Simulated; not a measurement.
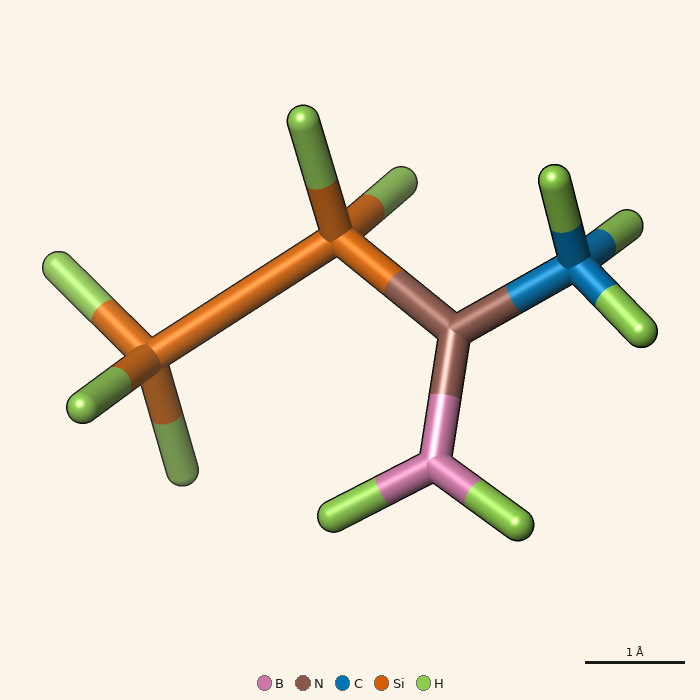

The picture shows the input geometry.

Input:

```yaml
crystal:
  periodic: [false, false, false]
  atoms:
    - {symbol: B, position_ang: [-0.023510, 1.466396, 0.817588]}
    - {symbol: N, position_ang: [-0.042141, 0.074961, 0.887807]}
    - {symbol: C, position_ang: [-0.109312, -0.629183, 2.163162]}
    - {symbol: Si, position_ang: [0.013436, -0.941818, -0.544909]}
    - {symbol: Si, position_ang: [0.119946, 0.310333, -2.513922]}
    - {symbol: H, position_ang: [0.032465, 2.000828, -0.255181]}
    - {symbol: H, position_ang: [-0.063462, 2.114156, 1.825875]}
    - {symbol: H, position_ang: [-0.141525, 0.090566, 2.981484]}
    - {symbol: H, position_ang: [-1.002949, -1.258847, 2.217452]}
    - {symbol: H, position_ang: [0.763284, -1.275302, 2.301424]}
    - {symbol: H, position_ang: [-1.191312, -1.822150, -0.543790]}
    - {symbol: H, position_ang: [1.192523, -1.849255, -0.432146]}
    - {symbol: H, position_ang: [1.347035, 1.146849, -2.555588]}
    - {symbol: H, position_ang: [-1.078636, 1.174317, -2.669380]}
    - {symbol: H, position_ang: [0.162358, -0.652451, -3.650475]}
basis:
  gaussian: {orbitals: def2-SVP}
hamiltonian: {xc: {name: revPBE}, dispersion: d3bj}
md: {timestep: 1 fs, n_steps: 20, ensemble: nvt_langevin, temperature: 1500, initial_velocities: maxwell_boltzmann, friction: 0.01, seed: 426}
```

Command:

```sh
dft run in.yaml --threads 4 --pin off --events-out ev --progress --plain --max-ram 10444MiB
```

Output (its end):

```
mean field -19108.56576030 eV, -702.2268394400 hartree, gradient 2.6e-5 eV, S^2 0.000000; 1 other end points of the search recorded, 0 dependent functions left out
the calculation of the forces begins
reference -19108.56581598 eV, -702.2268414863 hartree; 28, 28 occupied and 100, 100 virtual orbitals, 1456 factors
md step    20: t =    20.00 fs  T =  1021.5 K  F+E_penalty+E_count = -19109.42547853 eV  E_kin = 1.980614 eV  (30 SCF iters, 5 dispersion substeps)
Total energy: -19109.42553421 eV, -702.2584355484 hartree
Atom 0 at    -0.127205     1.501003     0.821845 Å, force    -0.481755     4.868879    -0.434788 eV/Å
Atom 1 at     0.018853     0.158948     0.962102 Å, force    -0.597926    -3.431920    -1.035987 eV/Å
Atom 2 at    -0.137302    -0.574427     2.259017 Å, force     4.666287     3.186772     1.803002 eV/Å
Atom 3 at    -0.041678    -1.002159    -0.489311 Å, force    -0.980589    -1.258624     0.301245 eV/Å
Atom 4 at     0.057905     0.297751    -2.563461 Å, force     1.563210    -2.317046     1.405163 eV/Å
Atom 5 at    -0.012138     2.434832    -0.252864 Å, force    -0.054073    -2.264527     1.115526 eV/Å
Atom 6 at    -0.437503     2.259681     1.802546 Å, force     0.356493    -0.858131    -0.338924 eV/Å
Atom 7 at     0.114906     0.375290     3.041781 Å, force    -0.730743    -2.591832    -1.308306 eV/Å
Atom 8 at    -1.117263    -0.939793     2.529542 Å, force    -0.730120    -0.737163    -0.245363 eV/Å
Atom 9 at     0.835092    -1.303458     2.368064 Å, force    -2.526287     1.078603    -0.068056 eV/Å
Atom 10 at    -1.353208    -2.042765    -0.204582 Å, force     1.294591     1.398019    -0.362176 eV/Å
Atom 11 at     1.101655    -2.099495    -0.393243 Å, force    -0.493436     0.975705    -0.083048 eV/Å
Atom 12 at     1.491163     0.671706    -2.324655 Å, force     0.002776     0.499045    -0.373338 eV/Å
Atom 13 at    -0.940406     1.259950    -2.727405 Å, force    -1.372337     1.728627    -0.096648 eV/Å
Atom 14 at    -0.036949    -0.649796    -3.702552 Å, force     0.083911    -0.276408    -0.278303 eV/Å
Dipole moment:    -0.002669    -0.231024    -0.013606 e Å
```

The calculation finished and met its thresholds.

Timing: the run behind this (15 atoms in its input) took 33 s (wall time) on 4 threads of Arm Neoverse V1. The host was shared, so the time is rough. The program was a development build.
